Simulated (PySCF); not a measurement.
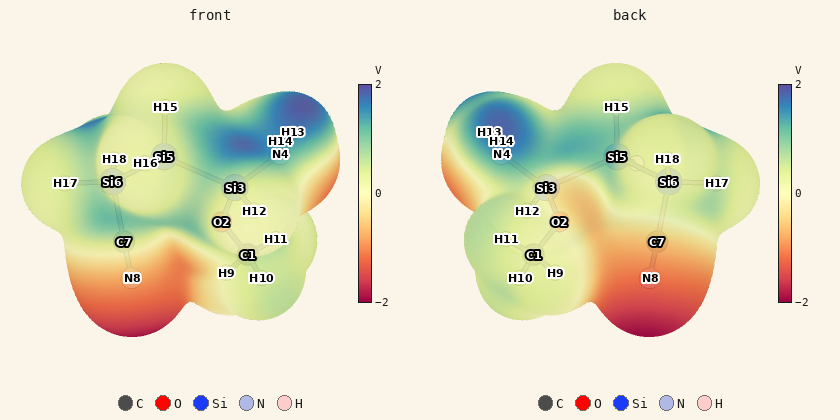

*C2H10N2OSi3. The electrostatic potential painted on the density surface at 0.002 e/bohr³, seen from the front and from behind; red is negative and blue positive.*

Geometry: GFN2-xTB.

Method: PySCF, PBE0/pcSseg-1, SCF density, gas phase, non-relativistic.

```json
{"atom": "C", "x (Å)": "-1.8392", "y (Å)": "1.4955", "z (Å)": "-0.0436"}
{"atom": "O", "x (Å)": "-0.8314", "y (Å)": "0.5562", "z (Å)": "0.1701"}
{"atom": "Si", "x (Å)": "-0.9439", "y (Å)": "-1.0032", "z (Å)": "0.6089"}
{"atom": "N", "x (Å)": "-1.8760", "y (Å)": "-1.8723", "z (Å)": "-0.5642"}
{"atom": "Si", "x (Å)": "1.3323", "y (Å)": "-1.3329", "z (Å)": "0.7319"}
{"atom": "Si", "x (Å)": "2.6340", "y (Å)": "0.4781", "z (Å)": "0.0740"}
{"atom": "C", "x (Å)": "1.7724", "y (Å)": "2.0806", "z (Å)": "0.5002"}
{"atom": "N", "x (Å)": "1.2291", "y (Å)": "3.0549", "z (Å)": "0.7646"}
{"atom": "H", "x (Å)": "-1.3612", "y (Å)": "2.4567", "z (Å)": "-0.2342"}
{"atom": "H", "x (Å)": "-2.4794", "y (Å)": "1.5803", "z (Å)": "0.8365"}
{"atom": "H", "x (Å)": "-2.4561", "y (Å)": "1.2111", "z (Å)": "-0.8988"}
{"atom": "H", "x (Å)": "-1.7523", "y (Å)": "-1.1994", "z (Å)": "1.8199"}
{"atom": "H", "x (Å)": "-2.0570", "y (Å)": "-2.8523", "z (Å)": "-0.4228"}
{"atom": "H", "x (Å)": "-1.7107", "y (Å)": "-1.6976", "z (Å)": "-1.5434"}
{"atom": "H", "x (Å)": "1.7721", "y (Å)": "-2.4835", "z (Å)": "-0.0897"}
{"atom": "H", "x (Å)": "1.7527", "y (Å)": "-1.7463", "z (Å)": "2.0846"}
{"atom": "H", "x (Å)": "3.9465", "y (Å)": "0.6571", "z (Å)": "0.7148"}
{"atom": "H", "x (Å)": "2.8594", "y (Å)": "0.6233", "z (Å)": "-1.3738"}
```

Which sites attract a positive test charge, and which a negative one?

A positive charge is drawn to the negative regions and a negative charge to the positive ones. The most negative region (about −1.9 V) lies over N8, the most positive (about +1.9 V) over Si3, H13 and H14. N8 is a likely acceptor of a hydrogen bond.

What dipole moment does the calculation give?

Its dipole moment is 4.49 D.

Timing: the PBE0/pcSseg-1 NMR shielding run behind this (18 atoms in its input) needed 2 min (wall time) on one thread of Intel Xeon at 2.5 GHz, with a peak memory of 0.95 GiB. The host was shared with other jobs.
